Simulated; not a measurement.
System: CsFeO, space group P1, 6 atoms in the cell.

```yaml
crystal:
  lattice:
    - [5.91754, 0.07641, 0.06114]
    - [2.89246, -4.79380, 0.09834]
    - [-0.05271, 0.06734, -5.05888]
  atoms:
    - { symbol: O, position: [0.87154, 0.24658, 0.76053] }
    - { symbol: O, position: [0.12053, 0.74359, 0.24726] }
    - { symbol: Fe, position: [0.00445, 0.99339, 0.99211] }
    - { symbol: Fe, position: [0.99265, 0.00549, 0.50395] }
    - { symbol: Cs, position: [0.32553, 0.34489, 0.74474] }
    - { symbol: Cs, position: [0.66209, 0.66657, 0.24668] }
```

DFT with r2SCAN, PAW plane waves, Ueff = 1.55 eV on Fe d, spin-polarised, 4×4×4 k mesh, 500 eV cutoff, Gaussian smearing of 0.076 eV.

What Bader charges does it give?

The Bader charges are Cs +0.74 e, Fe +0.53 e and O −1.27 e. Summed over the cell, Cs gives up most (1.5 e) and O takes most (2.5 e). Cs has the largest basins, 36.1 Å³ on average, and O the smallest, 15.1 Å³.

The structure was built from a prototype or by substitution, so it need not be a known phase. The cell is at 8 GPa in this functional.

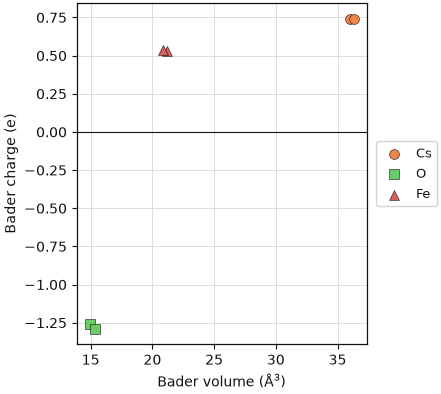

Bader charges of the atoms (positive: electrons lost), against the volumes of their basins.

Timing: the run behind this (6 atoms in its input) took 3.3 min of wall time on one thread (processor not recorded). The program was a development build.
